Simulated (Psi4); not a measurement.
**Run report: P$_{2}$, energy and gradient calculation**

The run: energy and gradient calculation of P$_{2}$ (diphosphorus), SMILES P#P. Method and program: PBE/6-31G*, RKS (Psi4 1.11).

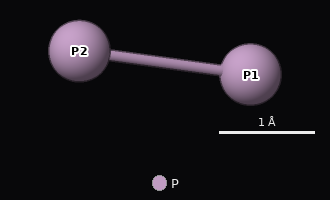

Figure 1. The structure (ball-and-stick view, seen at a tilt; atoms are numbered from 1 in the order of the input). Bond lengths as drawn: P–P 1.89 Å.

### The input (input.dat)
```
memory 1.6 GB

molecule {
  0 1
  P      0.000000     0.000000     0.000000
  P      0.000000     0.000000     1.893400
  symmetry c1
}

set {
  basis 6-31G*
  scf_type df
  diis_max_vecs 4
}

energy_value, wavefunction = gradient('pbe', return_wfn=True)
print_variables()
```

Machine: 1 thread of AMD EPYC (Zen 3), 24 GiB of memory available, shared host.

Launch command:
```bash
psi4 -n 1 input.dat output.dat
```

### Output
```
Psi4 1.11 release

gradient() will perform analytic gradient computation.

   => Loading Basis Set <=

    Name: 6-31G*
    Role: ORBITAL
    Keyword: BASIS

         ---------------------------------------------------------
                                   SCF
                              RKS Reference
                        1 Threads,   1525 MiB Core
         ---------------------------------------------------------

  ==> Geometry <==

    Molecular point group: c1
    Full point group: D_inf_h

    Geometry (in Angstrom), charge = 0, multiplicity = 1:

       Center              X                  Y                   Z               Mass
    ------------   -----------------  -----------------  -----------------  -----------------
         P            0.000000000000     0.000000000000    -0.946700000000    30.973761998420
         P            0.000000000000     0.000000000000     0.946700000000    30.973761998420

  Running in c1 symmetry.

  Rotational constants: A = ************  B =      0.30363  C =      0.30363 [cm^-1]
  Rotational constants: A = ************  B =   9102.66359  C =   9102.66359 [MHz]
  Nuclear repulsion =   62.884162036944126

  Charge       = 0
  Multiplicity = 1
  Electrons    = 30
  Nalpha       = 15
  Nbeta        = 15

  ==> Algorithm <==

  SCF Algorithm Type is DF.
  DIIS enabled.
  MOM disabled.
  Fractional occupation disabled.
  Guess Type is SAD.
  Energy threshold   = 1.00e-08
  Density threshold  = 1.00e-08
  Integral threshold = 1.00e-12

  ==> Primary Basis <==

  Basis Set: 6-31G*
    Blend: 6-31G*
    Number of shells: 16
    Number of basis functions: 38
    Number of Cartesian functions: 38
    Spherical Harmonics?: false
    Max angular momentum: 2

  ==> DFT Potential <==

   => LibXC <=

    Version 7.1.2

   => Composite Functional: PBE <=

    PBE GGA Exchange-Correlation Functional

    Deriv               =              1
    GGA                 =           TRUE
    Meta                =          FALSE

    Exchange Hybrid     =          FALSE
    MP2 Hybrid          =          FALSE

   => Exchange Functionals <=

    1.0000     XC_GGA_X_PBE

   => Correlation Functionals <=

    1.0000     XC_GGA_C_PBE

   => LibXC Density Thresholds  <==

    XC_GGA_C_PBE:  1.00E-12
    XC_GGA_X_PBE:  1.00E-15

   => Molecular Quadrature <=

    Radial Scheme          =       TREUTLER
    Pruning Scheme         =           NONE
    Nuclear Scheme         =       TREUTLER

    Blocking Scheme        =         OCTREE
    BS radius alpha        =              1
    Pruning alpha          =              1
    Radial Points          =             75
    Spherical Points       =            302
    Total Points           =          41378
    Total Blocks           =            372
    Max Points             =            256
    Max Functions          =             37
    Weights Tolerance      =       1.00E-15

   => Loading Basis Set <=

    Name: (6-31G* AUX)
    Role: JKFIT
    Keyword: DF_BASIS_SCF

  ==> Integral Setup <==

  DFHelper Memory: AOs need 0.004 GiB; user supplied 1.076 GiB.
  SCF_SUBTYPE=INCORE selected. In-core MEM_DF algorithm will be used.
  Using in-core AOs.

  ==> MemDFJK: Density-Fitted J/K Matrices <==

    J tasked:                   Yes
    K tasked:                    No
    wK tasked:                   No
    Memory [MiB]:              1102
    Algorithm:                 Core
    Schwarz Cutoff:           1E-12
    Mask sparsity (%):       0.1385
    Fitting Condition:        1E-10

   => Auxiliary Basis Set <=

  Basis Set: (6-31G* AUX)
    Blend: CC-PVDZ-JKFIT
    Number of shells: 72
    Number of basis functions: 260
    Number of Cartesian functions: 260
    Spherical Harmonics?: false
    Max angular momentum: 3

  Cached 100.0% of DFT collocation blocks in 0.041 [GiB].

  Minimum eigenvalue in the overlap matrix is 1.0323921929E-02.
  Reciprocal condition number of the overlap matrix is 2.0981280858E-03.
    Using symmetric orthogonalization.

  ==> Pre-Iterations <==

  SCF Guess: Superposition of Atomic Densities via on-the-fly atomic UHF (no occupation information).

   -------------------------
    Irrep   Nso     Nmo
   -------------------------
     A         38      38
   -------------------------
    Total      38      38
   -------------------------

  ==> Iterations <==

                           Total Energy        Delta E     RMS |[F,P]|

   @DF-RKS iter SAD:  -682.09337841642650   -6.82093e+02   0.00000e+00
   @DF-RKS iter   1:  -682.26860887658279   -1.75230e-01   8.33980e-03 DIIS/ADIIS
   @DF-RKS iter   2:  -682.27544964487674   -6.84077e-03   7.90179e-03 DIIS/ADIIS
   @DF-RKS iter   3:  -682.34327803205463   -6.78284e-02   3.86435e-04 DIIS/ADIIS
   @DF-RKS iter   4:  -682.34342813452906   -1.50102e-04   5.63487e-05 DIIS
   @DF-RKS iter   5:  -682.34343137189978   -3.23737e-06   3.16240e-06 DIIS
   @DF-RKS iter   6:  -682.34343138475685   -1.28571e-08   8.28079e-08 DIIS
   @DF-RKS iter   7:  -682.34343138476527   -8.41283e-12   1.72862e-08 DIIS
   @DF-RKS iter   8:  -682.34343138476561   -3.41061e-13   4.38948e-09 DIIS
  Energy and wave function converged.

  ==> Post-Iterations <==

   Electrons on quadrature grid:
      Ntotal   =   29.9999972262 ; deviation = -2.774e-06

    Orbital Energies [Eh]
    ---------------------

    Doubly Occupied:

       1A    -76.345709     2A    -76.345688     3A     -6.335215
       4A     -6.334849     5A     -4.552617     6A     -4.552617
       7A     -4.552466     8A     -4.552466     9A     -4.549673
      10A     -4.547552    11A     -0.628140    12A     -0.421903
      13A     -0.263379    14A     -0.262774    15A     -0.262774

    Virtual:

      16A     -0.123414    17A     -0.123414    18A      0.037283
      19A      0.144808    20A      0.230201    21A      0.257884
      22A      0.257884    23A      0.287986    24A      0.323409
      25A      0.323409    26A      0.448904    27A      0.460809
      28A      0.460809    29A      0.565880    30A      0.565883
      31A      0.654800    32A      0.654803    33A      0.696391
      34A      0.869910    35A      0.869910    36A      1.247337
      37A      3.292145    38A      3.394956

    Final Occupation by Irrep:
              A
    DOCC [    15 ]
    NA   [    15 ]
    NB   [    15 ]

  @DF-RKS Final Energy:  -682.34343138476561

   => Energetics <=

    Nuclear Repulsion Energy =             62.8841620369441259
    One-Electron Energy =               -1068.8040308441431989
    Two-Electron Energy =                 369.6567883692102896
    DFT Exchange-Correlation Energy =     -46.0803509467767256
    Empirical Dispersion Energy =           0.0000000000000000
    VV10 Nonlocal Energy =                  0.0000000000000000
    Total Energy =                       -682.3434313847656085

Computation Completed

Properties will be evaluated at   0.000000,   0.000000,   0.000000 [a0]

Properties computed using the SCF density matrix

 Multipole Moments:

 ------------------------------------------------------------------------------------
     Multipole            Electronic (a.u.)      Nuclear  (a.u.)        Total (a.u.)
 ------------------------------------------------------------------------------------

 L = 1.  Multiply by 2.5417464519 to convert [e a0] to [Debye]
 Dipole X            :         -0.0000000            0.0000000           -0.0000000
 Dipole Y            :         -0.0000000            0.0000000           -0.0000000
 Dipole Z            :         -0.0000045            0.0000000           -0.0000045
 Magnitude           :                                                    0.0000045

 ------------------------------------------------------------------------------------

	total time  =          1 seconds =       0.02 minutes

         ------------------------------------------------------------
                                   SCF GRAD
         ------------------------------------------------------------

  ==> Geometry <==

    Molecular point group: c1
    Full point group: D_inf_h

    Geometry (in Angstrom), charge = 0, multiplicity = 1:

       Center              X                  Y                   Z               Mass
    ------------   -----------------  -----------------  -----------------  -----------------
         P            0.000000000000     0.000000000000    -0.946700000000    30.973761998420
         P            0.000000000000     0.000000000000     0.946700000000    30.973761998420

  Nuclear repulsion =   62.884162036944126

  ==> Basis Set <==

  Basis Set: 6-31G*
    Blend: 6-31G*
    Number of shells: 16
    Number of basis functions: 38
    Number of Cartesian functions: 38
    Spherical Harmonics?: false
    Max angular momentum: 2

  ==> DFJKGrad: Density-Fitted SCF Gradients <==

    Gradient:                    1
    J tasked:                  Yes
    K tasked:                   No
    wK tasked:                  No
    Integrals threads:           1
    Memory [MiB]:             1144
    Schwarz Cutoff:          1E-12
    Fitting Condition:       1E-10

   => Auxiliary Basis Set <=

  Basis Set: (6-31G* AUX)
    Blend: CC-PVDZ-JKFIT
    Number of shells: 72
    Number of basis functions: 260
    Number of Cartesian functions: 260
    Spherical Harmonics?: false
    Max angular momentum: 3

  ==> DFT Potential <==

   => LibXC <=

    Version 7.1.2

   => Composite Functional: PBE <=

    PBE GGA Exchange-Correlation Functional

    Deriv               =              1
    GGA                 =           TRUE
    Meta                =          FALSE

    Exchange Hybrid     =          FALSE
    MP2 Hybrid          =          FALSE

   => Exchange Functionals <=

    1.0000     XC_GGA_X_PBE

   => Correlation Functionals <=

    1.0000     XC_GGA_C_PBE

   => LibXC Density Thresholds  <==

    XC_GGA_C_PBE:  1.00E-12
    XC_GGA_X_PBE:  1.00E-15

   => Molecular Quadrature <=

    Radial Scheme          =       TREUTLER
    Pruning Scheme         =           NONE
    Nuclear Scheme         =       TREUTLER

    Blocking Scheme        =         OCTREE
    BS radius alpha        =              1
    Pruning alpha          =              1
    Radial Points          =             75
    Spherical Points       =            302
    Total Points           =          41378
    Total Blocks           =            372
    Max Points             =            256
    Max Functions          =             37
    Weights Tolerance      =       1.00E-15

  -Total Gradient:
     Atom            X                  Y                   Z
    ------   -----------------  -----------------  -----------------
       1        0.000000000000     0.000000000000     0.018421623236
       2       -0.000000000000     0.000000000000    -0.018421623245

	total time  =          0 seconds =       0.00 minutes

  Variable Map:
  ----------------------------------------------------------------------------
  "CURRENT ENERGY"              =>    -682.343431384766
  "CURRENT REFERENCE ENERGY"    =>    -682.343431384766
  "DD SOLVATION ENERGY"         =>       0.000000000000
  "DFT FUNCTIONAL TOTAL ENERGY" =>    -682.343431384766
  "DFT TOTAL ENERGY"            =>    -682.343431384766
  "DFT VV10 ENERGY"             =>       0.000000000000
  "DFT XC ENERGY"               =>     -46.080350946777
  "GRID ELECTRONS ALPHA"        =>      14.999998613111
  "GRID ELECTRONS BETA"         =>      14.999998613111
  "GRID ELECTRONS TOTAL"        =>      29.999997226222
  "NUCLEAR REPULSION ENERGY"    =>      62.884162036944
  "ONE-ELECTRON ENERGY"         =>   -1068.804030844143
  "PCM POLARIZATION ENERGY"     =>       0.000000000000
  "PE ENERGY"                   =>       0.000000000000
  "SCF ITERATION ENERGY"        =>    -682.343431384766
  "SCF ITERATIONS"              =>       8.000000000000
  "SCF TOTAL ENERGY"            =>    -682.343431384766
  "TWO-ELECTRON ENERGY"         =>     369.656788369210
  "XC GRID RADIAL POINTS"       =>      75.000000000000
  "XC GRID SPHERICAL POINTS"    =>     302.000000000000
  "XC GRID TOTAL POINTS"        =>   41378.000000000000

  Array Variable Map:
  ----------------------------------------------------------------------------
  "CURRENT DIPOLE"              =>      -0.000000000000 ... -0.000004505969 1 by 3
  "CURRENT GRADIENT"            =>       0.000000000000 ... -0.018421623245 2 by 3
  "DFT TOTAL GRADIENT"          =>       0.000000000000 ... -0.018421623245 2 by 3
  "SCF DIPOLE"                  =>      -0.000000000000 ... -0.000004505969 1 by 3
  "SCF TOTAL ENERGIES"          =>    -682.093378416427 ... -682.343431384766 1 by 9
  "SCF TOTAL GRADIENT"          =>       0.000000000000 ... -0.018421623245 2 by 3

    Psi4 run time: 0:00:01.38
```

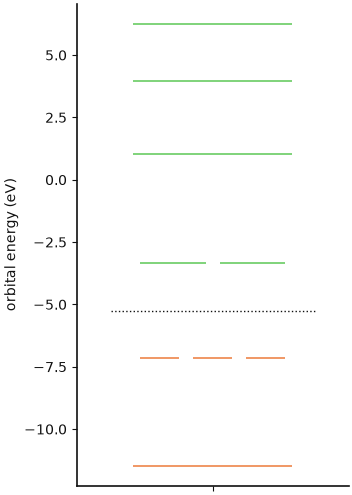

Figure 2. Orbital energies near the frontier; the dotted line parts filled from empty levels, and levels within 0.02 eV of each other stand side by side. Highest filled −7.15 eV, lowest empty −3.36 eV, 3.79 eV apart.

### Results in brief

- outcome: converged
- total energy: −682.343431 hartree
- basis functions: 38
- largest force: 0.947 eV/Å
- HOMO: −7.15 eV
- LUMO: −3.36 eV
- dipole moment: 0.00 D
- wall time: 2.4 s
- peak memory: 0.24 GiB
